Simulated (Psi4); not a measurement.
Polarizability calculation, with input and output: CF₃ (charge +1)

The run: polarizability calculation of CF₃, charge +1, SMILES F[C+](F)F. Method and program: CAM-B3LYP/6-311++G(2d,2p), RKS (Psi4 1.11).

The geometry comes from this level: PBE0-D4/def2-TZVP.

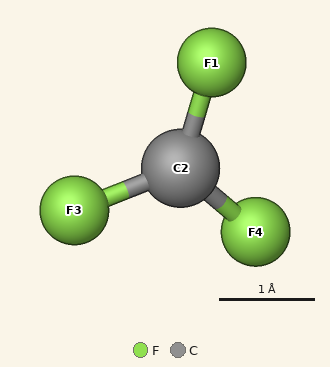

Fig. 1: The structure as given in the input (ball-and-stick view, seen at a tilt; atoms are numbered from 1 in the order of the input). Bond lengths as drawn: C–F 1.23 Å.

Summary

- outcome: converged
- total energy: −337.257200 hartree
- basis functions: 108
- HOMO: −23.44 eV
- LUMO: −9.29 eV
- hardware: 1 thread of Intel Xeon @ 2.50GHz (Skylake/Cascade Lake), 160 GiB of memory available, shared host
- wall time: 56 s
- peak memory: 0.7 GiB

Input file (input.in)
```
memory 1.6 GB

molecule {
  1 1
  F      0.698600    -0.114600     1.005400
  C      0.000000     0.000000     0.000000
  F     -0.609500    -0.973400    -0.439400
  F     -0.089000     1.088000    -0.566000
  units angstrom
  symmetry c1
}

set {
  basis                6-311++G(2d,2p)
  puream               true
  scf_type             pk
  dft_radial_points    99
  dft_spherical_points 590
}

result, w = properties("cam-b3lyp", properties=['dipole_polarizabilities'], return_wfn=True)
print_variables()
```

Launched with:
```bash
psi4 input.in input.out -n 1
```

What the program printed
```
Psi4 1.11 release

   => Loading Basis Set <=

    Name: 6-311++G(2D,2P)
    Role: ORBITAL
    Keyword: BASIS

         ---------------------------------------------------------
                                   SCF
                              RKS Reference
                        1 Threads,   1525 MiB Core
         ---------------------------------------------------------

  ==> Geometry <==

    Molecular point group: c1
    Full point group: C1

    Geometry (in Angstrom), charge = 1, multiplicity = 1:

       Center              X                  Y                   Z               Mass
    ------------   -----------------  -----------------  -----------------  -----------------
         F            0.698572464171    -0.114600000000     1.005400000000    18.998403162730
         C           -0.000027535829    -0.000000000000     0.000000000000    12.000000000000
         F           -0.609527535829    -0.973400000000    -0.439400000000    18.998403162730
         F           -0.089027535829     1.088000000000    -0.566000000000    18.998403162730

  Running in c1 symmetry.

  Rotational constants: A =      0.39125  B =      0.39120  C =      0.19561 [cm^-1]
  Rotational constants: A =  11729.33360  B =  11727.96025  C =   5864.32344 [MHz]
  Nuclear repulsion =  130.092792016670501

  Charge       = 1
  Multiplicity = 1
  Electrons    = 32
  Nalpha       = 16
  Nbeta        = 16

  ==> Algorithm <==

  SCF Algorithm Type is PK.
  DIIS enabled.
  MOM disabled.
  Fractional occupation disabled.
  Guess Type is SAD.
  Energy threshold   = 1.00e-06
  Density threshold  = 1.00e-06
  Integral threshold = 1.00e-12

  ==> Primary Basis <==

  Basis Set: 6-311++G(2D,2P)
    Blend: 6-311++G(2D,2P)
    Number of shells: 44
    Number of basis functions: 108
    Number of Cartesian functions: 116
    Spherical Harmonics?: true
    Max angular momentum: 2

  ==> DFT Potential <==

   => LibXC <=

    Version 7.1.2

   => Composite Functional: CAM-B3LYP <=

    CAM-B3LYP Hyb-GGA Exchange-Correlation Functional

    Deriv               =              1
    GGA                 =           TRUE
    Meta                =          FALSE

    Exchange Hybrid     =           TRUE
    MP2 Hybrid          =          FALSE

   => Exchange Functionals <=

    0.3500         Becke 88 [omega = 0.3300]
    0.4600   Short-range recipe for B88 functional - erf [omega = 0.3300]

   => Exact (HF) Exchange <=

    0.4600            HF,LR [omega = 0.3300]
    0.1900               HF

   => Correlation Functionals <=

    0.1900   Vosko, Wilk & Nusair (VWN5)
    0.8100   Lee, Yang & Parr

   => LibXC Density Thresholds  <==

    XC_HYB_GGA_XC_CAM_B3LYP:  1.00E-14

   => Molecular Quadrature <=

    Radial Scheme          =       TREUTLER
    Pruning Scheme         =           NONE
    Nuclear Scheme         =       TREUTLER

    Blocking Scheme        =         OCTREE
    BS radius alpha        =              1
    Pruning alpha          =              1
    Radial Points          =             99
    Spherical Points       =            590
    Total Points           =         228422
    Total Blocks           =           1722
    Max Points             =            256
    Max Functions          =            108
    Weights Tolerance      =       1.00E-15

  ==> Integral Setup <==

  Using in-core PK algorithm.
   Calculation information:
      Number of atoms:                   4
      Number of AO shells:              44
      Number of primitives:             80
      Number of atomic orbitals:       116
      Number of basis functions:       108

      Integral cutoff                 1.00e-12
      Number of threads:                 1

  Performing in-core PK
  Using 51976323 doubles for integral storage.
  We computed 448712 shell quartets total.
  Whereas there are 490545 unique shell quartets.

  Computing range-separated integrals for PK
  We computed 448712 wK shell quartets total.
  Whereas there are 490545 wK unique shell quartets.

  ==> DiskJK: Disk-Based J/K Matrices <==

    J tasked:                  Yes
    K tasked:                  Yes
    wK tasked:                 Yes
    Omega:               3.300E-01
    Memory [MiB]:             1037
    Schwarz Cutoff:          1E-12

  Cached 16.7% of DFT collocation blocks in 0.095 [GiB].

  Minimum eigenvalue in the overlap matrix is 1.2579661104E-03.
  Reciprocal condition number of the overlap matrix is 1.8747502182E-04.
    Using symmetric orthogonalization.

  ==> Pre-Iterations <==

  SCF Guess: Superposition of Atomic Densities via on-the-fly atomic UHF (no occupation information).

   -------------------------
    Irrep   Nso     Nmo
   -------------------------
     A        108     108
   -------------------------
    Total     108     108
   -------------------------

  ==> Iterations <==

                        Total Energy        Delta E     RMS |[F,P]|

   @RKS iter SAD:  -337.65065066856511   -3.37651e+02   0.00000e+00
   @RKS iter   1:  -337.17290026912048    4.77750e-01   4.64945e-03 ADIIS/DIIS
   @RKS iter   2:  -337.13563411703109    3.72662e-02   6.08829e-03 ADIIS/DIIS
   @RKS iter   3:  -337.25691592542358   -1.21282e-01   3.00297e-04 ADIIS/DIIS
   @RKS iter   4:  -337.25718106075294   -2.65135e-04   7.14000e-05 DIIS
   @RKS iter   5:  -337.25719989865729   -1.88379e-05   4.84014e-06 DIIS
   @RKS iter   6:  -337.25720009781696   -1.99160e-07   1.02288e-06 DIIS
   @RKS iter   7:  -337.25720010517358   -7.35662e-09   1.53240e-07 DIIS
  Energy and wave function converged.

  ==> Post-Iterations <==

   Electrons on quadrature grid:
      Ntotal   =   31.9999999461 ; deviation = -5.389e-08

    Orbital Energies [Eh]
    ---------------------

    Doubly Occupied:

       1A    -25.188244     2A    -25.188239     3A    -25.188226
       4A    -10.927454     5A     -1.831114     6A     -1.738615
       7A     -1.738611     8A     -1.140452     9A     -1.074476
      10A     -1.074473    11A     -1.038002    12A     -0.916674
      13A     -0.916663    14A     -0.898784    15A     -0.898781
      16A     -0.861279

    Virtual:

      17A     -0.341289    18A     -0.213922    19A     -0.107163
      20A     -0.100648    21A     -0.100645    22A     -0.062121
      23A      0.014194    24A      0.014199    25A      0.046125
      26A      0.052411    27A      0.052412    28A      0.072294
      29A      0.072319    30A      0.111606    31A      0.125092
      32A      0.148056    33A      0.161484    34A      0.161488
      35A      0.193304    36A      0.193313    37A      0.335679
      38A      0.476064    39A      0.476073    40A      0.487796
      41A      0.487807    42A      0.493877    43A      0.720486
      44A      0.891460    45A      0.891484    46A      1.008179
      47A      1.035250    48A      1.035254    49A      1.114623
      50A      1.121221    51A      1.121222    52A      1.149792
      53A      1.183794    54A      1.183813    55A      1.568708
      56A      1.568718    57A      1.636485    58A      1.643822
      59A      1.643837    60A      1.689922    61A      1.758799
      62A      1.758824    63A      1.852501    64A      1.920437
      65A      2.043337    66A      2.226999    67A      2.227052
      68A      2.473965    69A      2.473978    70A      2.583933
      71A      2.796615    72A      2.879300    73A      2.879315
      74A      3.006964    75A      3.006970    76A      3.011912
      77A      3.011971    78A      3.231948    79A      3.795922
      80A      3.795978    81A      5.957469    82A      5.957471
      83A      5.972963    84A      6.034545    85A      6.046763
      86A      6.046772    87A      6.215719    88A      6.728373
      89A      6.728429    90A      8.696114    91A      8.708089
      92A      8.708104    93A      8.782083    94A      8.782104
      95A      8.842787    96A      8.846038    97A      8.937015
      98A      9.057135    99A      9.057171   100A      9.327924
     101A      9.404254   102A      9.404277   103A      9.440415
     104A      9.440464   105A     23.820408   106A     66.413244
     107A     66.413250   108A     66.476407

    Final Occupation by Irrep:
              A
    DOCC [    16 ]
    NA   [    16 ]
    NB   [    16 ]

  @RKS Final Energy:  -337.25720010517358

   => Energetics <=

    Nuclear Repulsion Energy =            130.0927920166705007
    One-Electron Energy =                -714.7751175451044219
    Two-Electron Energy =                 274.5653069247637177
    DFT Exchange-Correlation Energy =     -27.1401815015033989
    Empirical Dispersion Energy =           0.0000000000000000
    VV10 Nonlocal Energy =                  0.0000000000000000
    Total Energy =                       -337.2572001051735811

Computation Completed

Properties will be evaluated at   0.000000,   0.000000,   0.000000 [a0]

Properties computed using the CAM-B3LYP density matrix

 Multipole Moments:

 ------------------------------------------------------------------------------------
     Multipole            Electronic (a.u.)      Nuclear  (a.u.)        Total (a.u.)
 ------------------------------------------------------------------------------------

 L = 1.  Multiply by 2.5417464519 to convert [e a0] to [Debye]
 Dipole X            :         -0.0000375           -0.0000164           -0.0000539
 Dipole Y            :          0.0000029            0.0000000            0.0000029
 Dipole Z            :         -0.0000048            0.0000000           -0.0000048
 Magnitude           :                                                    0.0000542

 ------------------------------------------------------------------------------------

         ---------------------------------------------------------
                       CPSCF Linear Response Solver
         ---------------------------------------------------------

   ==> Requested Responses <==

    Dipole polarizabilities

   ==> Coupled-Perturbed RKS Solver <==

    Maxiter             =         100
    Convergence         =   1.000E-06
    Number of equations =           3
   -----------------------------------------------------
     Iter   Residual RMS      Max RMS  Remain  Time [s]
   -----------------------------------------------------
    Guess      2.458e+00    2.505e+00       3         3
        1      1.176e+00    1.269e+00       3         6
        2      2.618e-01    2.683e-01       3        10
        3      5.236e-02    5.351e-02       3        13
        4      8.338e-03    8.819e-03       3        16
        5      2.055e-03    2.213e-03       3        19
        6      3.747e-04    4.050e-04       3        22
        7      6.750e-05    7.239e-05       3        26
        8      2.779e-05    3.212e-05       3        29
        9      5.229e-06    5.859e-06       3        32
       10      1.835e-06    1.981e-06       3        36
       11      5.552e-07    6.624e-07       0        39
   -----------------------------------------------------

    Solver has converged.

   ==> Response Properties <==

    => Dipole polarizabilities <=

              X          Y          Z
    ----- ---------- ---------- ----------
      X     10.79347    1.10899    2.71789
      Y      1.10899   14.19421   -0.80772
      Z      2.71789   -0.80772   12.54259

	total time  =         54 seconds =       0.90 minutes

  Variable Map:
  ----------------------------------------------------------------------------
  "CURRENT ENERGY"              =>    -337.257200105174
  "CURRENT REFERENCE ENERGY"    =>    -337.257200105174
  "DD SOLVATION ENERGY"         =>       0.000000000000
  "DFT FUNCTIONAL TOTAL ENERGY" =>    -337.257200105174
  "DFT TOTAL ENERGY"            =>    -337.257200105174
  "DFT VV10 ENERGY"             =>       0.000000000000
  "DFT XC ENERGY"               =>     -27.140181501503
  "DIPOLE POLARIZABILITY XX"    =>      10.793467773420
  "DIPOLE POLARIZABILITY XY"    =>       1.108986152134
  "DIPOLE POLARIZABILITY XZ"    =>       2.717894963198
  "DIPOLE POLARIZABILITY YX"    =>       1.108986056459
  "DIPOLE POLARIZABILITY YY"    =>      14.194205154167
  "DIPOLE POLARIZABILITY YZ"    =>      -0.807723801534
  "DIPOLE POLARIZABILITY ZX"    =>       2.717894880673
  "DIPOLE POLARIZABILITY ZY"    =>      -0.807723960225
  "DIPOLE POLARIZABILITY ZZ"    =>      12.542590547231
  "GRID ELECTRONS ALPHA"        =>      15.999999973054
  "GRID ELECTRONS BETA"         =>      15.999999973054
  "GRID ELECTRONS TOTAL"        =>      31.999999946107
  "NUCLEAR REPULSION ENERGY"    =>     130.092792016671
  "ONE-ELECTRON ENERGY"         =>    -714.775117545104
  "PCM POLARIZATION ENERGY"     =>       0.000000000000
  "PE ENERGY"                   =>       0.000000000000
  "SCF ITERATION ENERGY"        =>    -337.257200105174
  "SCF ITERATIONS"              =>       7.000000000000
  "SCF TOTAL ENERGY"            =>    -337.257200105174
  "TWO-ELECTRON ENERGY"         =>     274.565306924764
  "XC GRID RADIAL POINTS"       =>      99.000000000000
  "XC GRID SPHERICAL POINTS"    =>     590.000000000000
  "XC GRID TOTAL POINTS"        =>  228422.000000000000

  Array Variable Map:
  ----------------------------------------------------------------------------
  "CAM-B3LYP DIPOLE"            =>      -0.000053866467 ... -0.000004813963 1 by 3
  "SCF DIPOLE"                  =>      -0.000053866467 ... -0.000004813963 1 by 3
  "SCF TOTAL ENERGIES"          =>    -337.650650668565 ... -337.257200105174 1 by 8

    Psi4 run time: 0:00:54.00
```

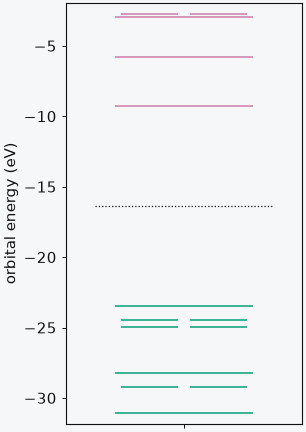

Fig. 2: Orbital energies near the frontier; the dotted line parts filled from empty levels, and levels within 0.02 eV of each other stand side by side. Highest filled −23.44 eV, lowest empty −9.29 eV, 14.15 eV apart.
